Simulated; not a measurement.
# CsN: what a guessed cell relaxes into, part 2 of 2

The task: take a trial cell of CsN to zero force and stress.

DFT PBE, scalar-relativistic, plane waves, PAW. Earlier steps stand in the parts before.

### 5 Second relaxation, mesh chosen anew

File input.yaml:

```yaml
crystal:
  lattice:
    - [4.3100518406, 0.0, 0.0]
    - [-2.1550259203, 3.7326143856, 0.0]
    - [0.0, 0.0, 3.9902704042]
  atoms:
    - { symbol: Cs, position: [0.6666666667, 0.3333333333, 0.5] }
    - { symbol: "N", position: [0.0, 0.0, 0.0], spin: 2.07 }
basis:
  ecutwfc: 420
kpoints:
  mp_grid: { grid: [18, 18, 14] }
hamiltonian:
  xc: pbe
scf:
  occupations: { method: gaussian, width: 0.1 }
output:
  forces: true
  stress: true
  eigenvalues: true
  populations: true
  write_density: true
  write_potential: true
  elf: true
  volumetric_format: npy
magnetization:
  spin_polarized: true
relax:
  adjacent_minimum: "off"
  f_tol: 0.01
  max_steps: 80
  cell: { stress_tol: 0.05 }
```

Run with:

```sh
> dft run input.yaml --threads 1 --pin off --max-ram 2048MiB --backend cpu --events-out ev --progress --plain --runs-dir out
```

Output, cut to the lines that bear on the results:

```text
Warning: RAYON_NUM_THREADS=1 ignored (pool sized by the plan → 1); use --threads N
[...]
Pseudopotentials: kind: paw
Pseudopotential: Cs, paw, valence charge 9, recommended cutoff 420 eV (normal), Cs.paw
Pseudopotential: N, paw, valence charge 5, recommended cutoff 420 eV (normal), N.paw
Functional definition: PBE
[...]
Crystal: 2 atoms, lattice volume = 64.195 Å³
[...]
  cell:  # Å, volume = 64.1945 Å³
    - [4.31005184060723, 0.0, 0.0]
    - [-2.155025920303615, 3.732614385593739, 0.0]
    - [0.0, 0.0, 3.9902704042]
  atoms:
    - { symbol: Cs, position: [0.6666666666666667, 0.33333333333333337, 0.5000000000000001] }
    - { symbol: N, position: [-2.7755575615628914e-17, 0.0, 0.0] }
--- Löwdin populations: 2 sites ---
  site symbol       q [e]    m [muB]
     0     Cs      8.1743    -0.0093
     1      N      5.7052     2.0323
  spilling = 0.008611 (of n_electrons = 14.000000)
```

Run time: 2.5 min. Hardware: 1 thread of Arm Neoverse V2, shared host; peak memory 0.8 GiB.

Relaxation path:

| step | E - E(step 1) (eV/cell) | largest force component (eV/Å) | pressure (GPa) | volume (Å³) |
| --- | --- | --- | --- | --- |
| 1 | 0.0000 | 0.0000 | -0.01 | 64.19 |
| 2 | 0.0000 | 0.0000 | -0.01 | 64.19 |

Step 1 is the start. Step 2 repeats the geometry before it on a plane-wave basis chosen anew for that cell, so its energy need not be comparable with the rows above.

|  | before | after | change |
| --- | --- | --- | --- |
| a (Å) | 4.310 | 4.310 | 0.0 % |
| b (Å) | 4.310 | 4.310 | 0.0 % |
| c (Å) | 3.990 | 3.990 | 0.0 % |
| volume (Å³/atom) | 32.10 | 32.10 | 0.0 % |
| shortest distance (Å) | 3.189 | 3.189 | 0.0 % |
| space group (0.01 Å) | P-6m2 | P-6m2 | same |

Forces and stress were held to the start's 12 operations: a distortion of lower symmetry was not tested.

By site:

```tsv
atom	moment in the atom's sphere (μB)	Löwdin electrons
Cs1	0.05	8.17
N2	1.88	5.71
```

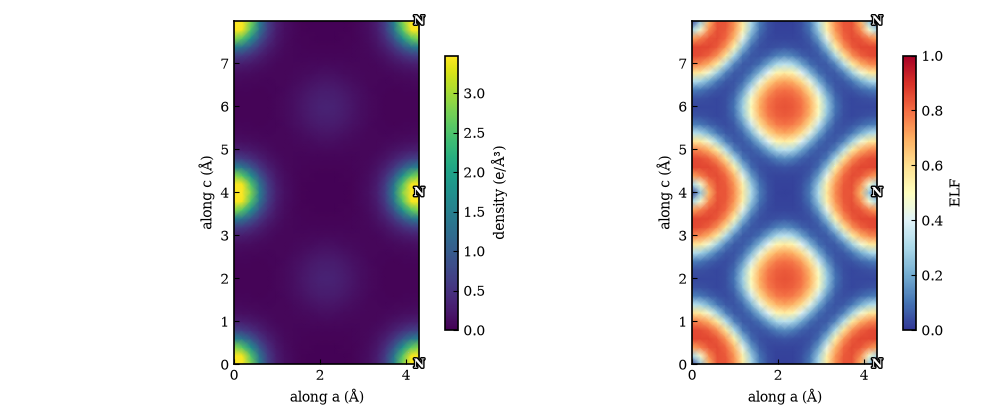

Density (left) and ELF (right) in a lattice plane of the grid's cell (edges 4.31 and 3.99 Å, at 0.000 of the third edge), which holds N. Only atoms in the plane are labelled. Both are smooth fields of the valence electrons: close to the nuclei they are not physical.

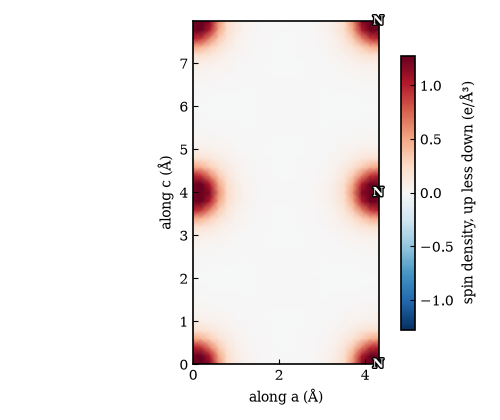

Spin density in a lattice plane of the grid's cell (edges 4.31 and 3.99 Å, at 0.000 of the third edge), which holds N.

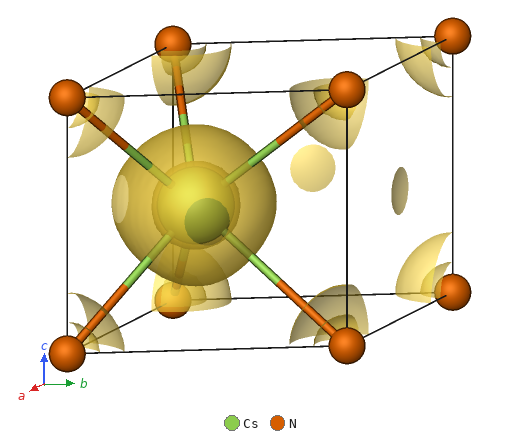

Surface of ELF = 0.80, drawn in one cell.

Maxima of ELF outside the ion cores: 0.86 in the shell around N, 0.7 Å from N.

### 6 Changing settings: xc_grid 1

Changes to input.yaml since step 5:

```diff
@@ -10,2 +10,3 @@
   ecutwfc: 420
+  xc_grid: 1
 kpoints:
@@ -18,15 +19,5 @@
   forces: true
+  eigenvalues: true
   stress: true
-  eigenvalues: true
-  populations: true
-  write_density: true
-  write_potential: true
-  elf: true
-  volumetric_format: npy
 magnetization:
   spin_polarized: true
-relax:
-  adjacent_minimum: "off"
-  f_tol: 0.01
-  max_steps: 80
-  cell: { stress_tol: 0.05 }
```

Run with:

```sh
> dft run input.yaml --threads 1 --pin off --max-ram 2048MiB --backend cpu --events-out ev --progress --plain --runs-dir out
```

Output:

```text
Warning: RAYON_NUM_THREADS=1 ignored (pool sized by the plan → 1); use --threads N
[... 9 set-up lines as earlier in the session ...]
Crystal: 2 atoms, lattice volume = 64.195 Å³
Basis set: ecut = 420 eV, 1255 PW (Γ)
Bands: 13, of which v1, the nominal top of the filled ones, is band 7 counted from 1 (6 counted from 0)
[... 1 set-up line as earlier in the session ...]
Space group: P-6m2 (ITA 187), of the structure as read, at distance tolerance 4.0e-5 Å
Magnetic group: BNS 187.209 (UNI 1439), of the structure as read, at distance tolerance 4.0e-5 Å
k-points: 296 of 4536 (time reversal used)
[... 6 set-up lines as earlier in the session ...]
Starting moments: Σ|m| = 2.07 μB on 1 of 2 sites
[... 2 set-up lines as earlier in the session ...]
SCF iter   1: F=—  HF=-6052.187994 eV  |F-HF|=—  |Δ(HF+E_count)|=         —  Δρ=2.36e-2 (↑2.36e-2 ↓1.45e-2)  dr2=1.19e0  dr2_m=1.46e-2  M=2.000 μB ∫|m|=2.059 μB  β_m=0.30  ethr=3.10e-3  ⟨swp⟩=6.6  Hψ=53518  notcnv=0
preconditioner: auto → none  [metal: Δε(μ)=0.005 eV  Ē_g=11.704 eV  σ=0.100 eV  W_gap=0.03  n_scr=8 (ndim 8)  ℏωp=16.1 eV  f_vac=0.000  D(μ)=1.24/eV (n_scr^D=8)  sad-step TF]
SCF iter   2: F=—  HF=-6051.964811 eV  |F-HF|=—  |Δ(HF+E_count)|=   2.23e-1  Δρ=1.14e-2 (↑1.14e-2 ↓8.10e-3)  dr2=3.78e-1  dr2_m=2.98e-3  M=2.000 μB ∫|m|=2.054 μB  β_m=0.30  ethr=3.10e-3  ⟨swp⟩=2.3  Hψ=16345  notcnv=0  defer=691
spin-set hold released at iteration 2 (site moments show no strong build): the magnetisation degrees of freedom join the quasi-Newton model from the next iteration; the mixer history was kept
SCF iter   3: F=—  HF=-6051.878625 eV  |F-HF|=—  |Δ(HF+E_count)|=   8.62e-2  Δρ=4.20e-3 (↑4.20e-3 ↓2.22e-3)  dr2=3.19e-2  dr2_m=1.75e-3  M=2.000 μB ∫|m|=2.044 μB  β_m=0.30  ethr=2.70e-3  ⟨swp⟩=2.3  Hψ=11520  notcnv=0  defer=705
SCF iter   4: F=—  HF=-6051.879427 eV  |F-HF|=—  |Δ(HF+E_count)|=   8.02e-4  Δρ=1.63e-3 (↑1.63e-3 ↓1.43e-3)  dr2=2.10e-3  dr2_m=8.47e-4  M=2.000 μB ∫|m|=2.042 μB  β_m=0.55  ethr=2.28e-4  ⟨swp⟩=2.2  Hψ=16180  notcnv=0  defer=728
SCF iter   5: F=—  HF=-6051.883705 eV  |F-HF|=—  |Δ(HF+E_count)|=   4.28e-3  Δρ=1.29e-3 (↑1.29e-3 ↓1.18e-3)  dr2=2.77e-3  dr2_m=1.16e-4  M=2.000 μB ∫|m|=2.042 μB  β_m=0.52  ethr=1.50e-5  ⟨swp⟩=2.0  Hψ=13330  notcnv=0  defer=728
SCF iter   6: F=—  HF=-6051.883049 eV  |F-HF|=—  |Δ(HF+E_count)|=   6.56e-4  Δρ=5.04e-4 (↑2.04e-4 ↓5.04e-4)  dr2=4.85e-5  dr2_m=6.24e-5  M=2.000 μB ∫|m|=2.042 μB  β_m=0.76  ethr=1.50e-5  ⟨swp⟩=2.0  Hψ=10517  notcnv=0  defer=728
SCF iter   7: F=—  HF=-6051.883180 eV  |F-HF|=—  |Δ(HF+E_count)|=   1.31e-4  Δρ=3.32e-4 (↑7.80e-5 ↓3.32e-4)  dr2=2.39e-5  dr2_m=2.30e-5  M=2.000 μB ∫|m|=2.041 μB  β_m=0.88  ethr=3.46e-7  ⟨swp⟩=2.0  Hψ=11142  notcnv=0  defer=728
SCF iter   8: F=—  HF=-6051.883269 eV  |F-HF|=—  |Δ(HF+E_count)|=   8.98e-5  Δρ=2.20e-4 (↑7.48e-5 ↓2.20e-4)  dr2=1.33e-5  dr2_m=1.07e-5  M=2.000 μB ∫|m|=2.041 μB  β_m=0.94  ethr=1.71e-7  ⟨swp⟩=2.0  Hψ=10744  notcnv=0  defer=728
SCF iter   9: F=—  HF=-6051.883339 eV  |F-HF|=—  |Δ(HF+E_count)|=   7.00e-5  Δρ=8.19e-5 (↑2.95e-5 ↓8.19e-5)  dr2=1.46e-6  dr2_m=1.60e-6  M=2.000 μB ∫|m|=2.040 μB  β_m=0.97  ethr=9.50e-8  ⟨swp⟩=2.5  Hψ=12235  notcnv=0  defer=728
SCF iter  10: F=—  HF=-6051.883348 eV  |F-HF|=—  |Δ(HF+E_count)|=   8.19e-6  Δρ=1.29e-5 (↑5.03e-6 ↓1.29e-5)  dr2=8.98e-8  dr2_m=2.99e-8  M=2.000 μB ∫|m|=2.040 μB  β_m=0.94  ethr=7.14e-10  ⟨swp⟩=9.0  Hψ=53778  notcnv=0
SCF iter  11: F=-6051.883348 eV  HF=-6051.883348 eV  |F-HF|=1.44e-9  |Δ(HF+E_count)|=   8.59e-8  Δρ=3.61e-6 (↑2.05e-6 ↓3.61e-6)  dr2=8.33e-9  dr2_m=2.62e-9  M=2.000 μB ∫|m|=2.040 μB  ethr=6.42e-10  ⟨swp⟩=5.6  Hψ=34740  notcnv=0
SCF 1 converged in 11 iterations: F = -6051.883348 eV  dr2 = 8.33e-9
SCF converged after 11 iterations
Magnetization: 2.0000 μB (8.0000 up, 6.0000 down)
Absolute magnetization: 2.0391 μB (∫|ρ↑−ρ↓|, with the PAW one-centre terms)
Spin contamination: 0.0279 ħ² per cell (⟨S²⟩ above its minimum at these occupations)
Per-site moments (μB) at R_I (Å): [(0.04811757960393702, 1.3156581781000116), (1.882219578439477, 1.3156581781000116)]
Free energy (F): -6051.883348 eV
Harris-Foulkes:  -6051.883348 eV  (|F-HF|=1.44e-9)
Internal energy: -6051.874192 eV  (E = F + TS)
E sigma→0 (E₀):  -6051.878770 eV
Entropy (-TS):   -0.009156 eV (-4.578 meV/atom)
Fermi energy:    4.577689 eV
--- Per-component energies (eV) ---
  E_band       = -58.762233
  E_kinetic    = 265.441672
  E_local      = -459.479193  (includes V_loc(G=0)·N_el)
  E_nonlocal   = 77.768295
  E_hartree    = 148.207021
  E_xc         = -232.345145
  E_vxc        = -199.930690  (∫ρ·V_xc dr)
  E_paw        = -5193.124411  (= ΣΔE_a)
  E_vpaw       = -38.975780  (= ΣTr[D̂ρ^β])
  E_aug_tail   = 0.000082  (compensation charges beyond the density's cutoff)
  E_ewald      = -658.342511
  E_smearing   = -0.009156  (= −TS)
  E_closure    = 0.000000  (closes the sum)
  Σ components = -6051.883348   (vs F -6051.883348, Δ=0.00e0)
--- Forces (eV/Å), atoms counted from 1 ---
  atom   1  Cs     0.00000000     0.00000000     0.00000000
  atom   2  N      0.00000000     0.00000000     0.00000000
  max |Σ_I F_I| component: 1.91e-17 eV/Å
--- Stress (GPa, compression-positive) ---
       -0.006448      -0.000000      -0.000000
       -0.000000      -0.006448      -0.000000
       -0.000000      -0.000000      -0.019482
  P = ⅓ Tr σ = -0.0108 GPa (-0.108 kbar)
--- Band table (eV; the first three rows and the last of 592) ---
  k-point 0 ↑: bands = ["-16.9660", "-8.7998", "-3.4201", "-3.4201", "-3.3494", "2.5827", "2.5827", "3.0751", "7.1614", "8.1870", "10.6755", "10.6755", "13.3096"]
  k-point 1 ↑: bands = ["-16.9601", "-8.8099", "-3.4127", "-3.4127", "-3.3763", "2.5811", "2.5811", "3.0114", "7.2456", "8.3251", "10.6287", "10.6287", "13.1431"]
  k-point 2 ↑: bands = ["-16.9437", "-8.8389", "-3.4488", "-3.3917", "-3.3917", "2.5758", "2.5758", "2.8425", "7.4730", "8.7244", "10.5100", "10.5100", "12.7500"]
  k-point 295 ↓: bands = ["-16.7124", "-6.0716", "-4.1748", "-3.9130", "-3.8171", "3.9383", "4.7047", "5.4335", "9.9339", "10.6732", "10.7712", "12.5648", "12.8267"]
```

It took 59 s on 1 thread of Arm Neoverse V2, shared host; peak memory 0.76 GiB.

```tsv
run	ending	energy change	pressure (GPa)	gap (eV)	abs. moment (μB)	force (eV/Å)	cycles	time
step 5	converged	0	0.0	0.00	2.04	0.00	-	2.5 min
variant	converged	0.0 meV/atom	0.0	0.00	2.04	0.00	11	59 s
```

Changing the numerical grids hardly moves the energy: 0.0 meV/atom.

### 7 What came out

The summary covers parts 1 to 2. Changes of volume or cell count from the first structure of part 1.

| quantity | value |
| --- | --- |
| symmetry at the end (tolerance 0.05 Å) | space group P-6m2 (No. 187) |
| conventional cell | a = 4.310 Å, b = 4.310 Å, c = 3.990 Å, α = 90.00°, β = 90.00°, γ = 120.00° |
| volume | 32.10 Å³/atom |
| energy over the elements (uncorrected; H, N, O, F and Cl as molecules) | +1.45 eV/atom |
| gap on the mesh | none (metal) |
| total moment | 2.00 μB/cell |

**Reading.** The space group P-6m2 (No. 187) is kept, and the volume per atom shrinks by 9.0 % from the first guess. With a positive formation energy it can't be a ground state. No finished test with a distortion of lower symmetry is shown, so the end may be a saddle point. Other magnetic orders were not searched.
